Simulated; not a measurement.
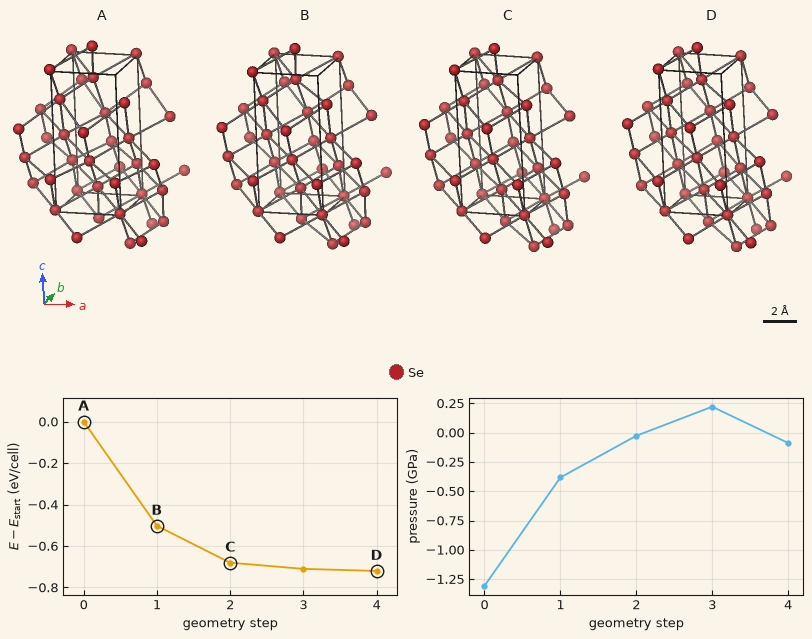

Frames of a relaxation of a crystal of Se (a generated structure, set up in P1) (coarse preliminary run), marked on the history of the run. A ball-and-stick model of the cell of the calculation, seen slightly off an axis.

The calculation used an electronic-structure code, DFT PBE, scalar-relativistic, plane waves, PAW.

The input:
```yaml
crystal:
  lattice:
    - [-0.0196130936, -0.058023652, 4.1229202051]
    - [-2.8227151207, -4.1651645334, 0.0711772942]
    - [8.4311109184, -4.1390328584, 0.0163489403]
  atoms:
    - { symbol: Se, position: [0.523134341, 0.3828527255, 0.1400673417] }
    - { symbol: Se, position: [0.5016981561, 0.9044208951, 0.5904132628] }
    - { symbol: Se, position: [0.5025551797, 0.1208977845, 0.3584470247] }
    - { symbol: Se, position: [0.433058336, 0.6268936961, 0.8801208006] }
    - { symbol: Se, position: [0.0132735653, 0.7535667141, 0.2645222856] }
    - { symbol: Se, position: [0.0445584652, 0.2257525959, 0.7718390053] }
    - { symbol: Se, position: [-0.0169049107, 0.0022585949, 0.0122913061] }
    - { symbol: Se, position: [-0.0013731325, 0.483356994, 0.4822989733] }
basis:
  ecutwfc: 420
kpoints:
  mp_grid: { grid: [6, 4, 4] }
hamiltonian:
  xc: pbe
scf:
  occupations: { method: gaussian, width: 0.2 }
  lower_state_search: "off"
output:
  forces: true
  stress: true
  eigenvalues: true
relax:
  adjacent_minimum: "off"
  f_tol: 0.025
  max_steps: 60
  cell: { stress_tol: 0.25 }
```

Command:
```bash
dft run input.yaml --threads 1 --pin off --max-ram 2560MiB --backend cpu --events-out ev --progress --plain --runs-dir out
```

> Describe the path.

The run was cut off at its time limit before the relaxation converged, so the last structure is only a point on the way. Over 4 geometry steps the energy falls by 0.720 eV per cell of the calculation. Largest force component: 1.3 eV/Å at the start, 0.066 eV/Å at the end. The pressure goes from −1.31 to −0.09 GPa. The largest move relative to the cell is that of Se6, 0.31 Å along [−1 2 −1]. The volume changes by −4.8 %, with a 4.123 → 3.999 Å (−3.0 %), b 5.032 → 4.884 Å (−2.9 %), c 9.392 → 9.558 Å (+1.8 %), α 98.0° → 100.5°, β 89.8° → 90.0°, γ 88.4° → 90.3°. Some distances before and after: Se4–Se6 3.254 → 2.887 Å, Se6–Se7 2.673 → 3.011 Å, Se2–Se4 3.241 → 2.959 Å, Se1–Se7 3.113 → 2.844 Å. Bond angles that change, for instance: Se6–Se2–Se8 162.0° → 178.0°, Se3–Se2–Se6 104.0° → 92.5°, Se1–Se3–Se5 99.6° → 88.6°. The space group stays P1 (No. 1). From step 0 to 1: Se2 moves most (0.19 Å), volume −3.2 %, energy −0.503 eV per cell of the calculation. From step 1 to 2: Se4 moves most (0.14 Å), volume −1.6 %, energy −0.178 eV per cell of the calculation. From step 2 to 4: Se3 moves most (0.08 Å), energy −39.7 meV per cell of the calculation.

```csv
step,"E − E(0), meV/atom","largest force component, eV/Å","pressure, GPa","volume, Å³/atom"
0,0.00,1.2543,-1.31,24.114
1,-62.81,0.5598,-0.38,23.331
2,-85.07,0.2583,-0.03,22.948
3,-88.77,0.1222,0.22,22.840
4,-90.03,0.0659,-0.09,22.948
```

Timing: the PBE cell relaxation behind this (8 atoms in its input) was stopped at its time limit after 9.6 min of wall time on one thread of Arm Neoverse V1, with a peak memory of 0.74 GiB. The host was shared with other jobs. The program was a development build.
